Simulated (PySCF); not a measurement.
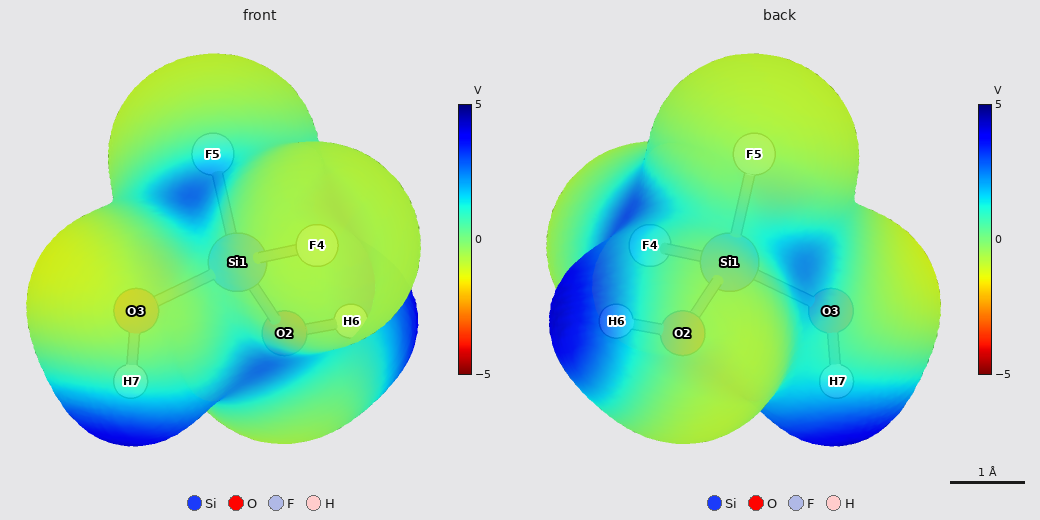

F₂H₂O₂Si (SMILES O[Si](O)(F)F). The molecular electrostatic potential painted on the density surface at 0.004 e/bohr³, seen from the front and from behind; red is negative and blue positive.

Geometry: PBE0-D3(BJ)/def2-SVP.

Level of theory: PySCF 2.14.0, PBE0/pcSseg-2, SCF density, gas phase, non-relativistic.

```yaml
atoms:
  - { symbol: Si, position_ang: [0.0170, -0.2654, 0.2351] }
  - { symbol: O, position_ang: [-0.1796, 1.3414, 0.0297] }
  - { symbol: O, position_ang: [-0.4351, -1.0482, -1.1149] }
  - { symbol: F, position_ang: [1.5448, -0.5746, 0.6250] }
  - { symbol: F, position_ang: [-0.8455, -0.8345, 1.4578] }
  - { symbol: H, position_ang: [0.2175, 1.9404, 0.6683] }
  - { symbol: H, position_ang: [-0.3624, -0.5644, -1.9425] }
```

Describe the electrostatic potential map.

The most negative region (about −1.2 V, or −28 kcal/mol for a unit charge) lies over O3, the most positive (about +4.2 V, or +97 kcal/mol for a unit charge) over H6 and H7. O3 is a likely acceptor of a hydrogen bond.

The PBE0/pcSseg-2 NMR shielding run behind this (7 atoms in its input) took 17 s (wall time) on one thread of Arm Neoverse V2, with a peak memory of 0.82 GiB. The host was shared with other jobs, which can slow a run.
